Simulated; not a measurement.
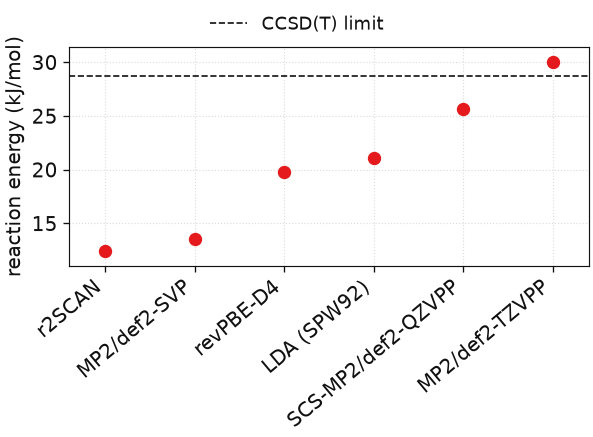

Electronic reaction energy of C₄H₆F₄ (FCC(F)CC(F)F) + HF (F) → C₃H₄F₄ (FC(F)CC(F)F) + CH₃F (CF) (SMILES in brackets) at several levels (functionals in def2-TZVPP unless a basis is named), isolated molecules at PBE0-D4 triple-zeta geometries, minima by their frequencies, no zero-point or thermal terms. The line is frozen-core CCSD(T) at the basis limit (MP2 extrapolated from triple and quadruple zeta, plus CCSD(T) less MP2 in a smaller set). No dispersion term is added to r2SCAN. The distance of MP2/def2-SVP, SCS-MP2/def2-QZVPP and MP2/def2-TZVPP to the limit includes basis error. The limit lies 5.3 kJ/mol from CCSD(T)/def2-TZVPP, so the line itself is uncertain by a part of that.

What do zero-point energy and temperature add?

Answer. Zero-point change 3.9 kJ/mol; at 298.15 K and 1 bar the CCSD(T) limit plus thermal terms gives an enthalpy of reaction of 30.3 and a free energy of 27.0 kJ/mol (harmonic PBE0-D4 modes, ideal gas).

Which level comes closest to the line (CCSD(T) limit), and which misses most?

Answer. Closest MP2/def2-TZVPP (30.0 kJ/mol), against 28.7 kJ/mol; farthest r2SCAN (12.5 kJ/mol).

Note: one conformer of each flexible molecule.
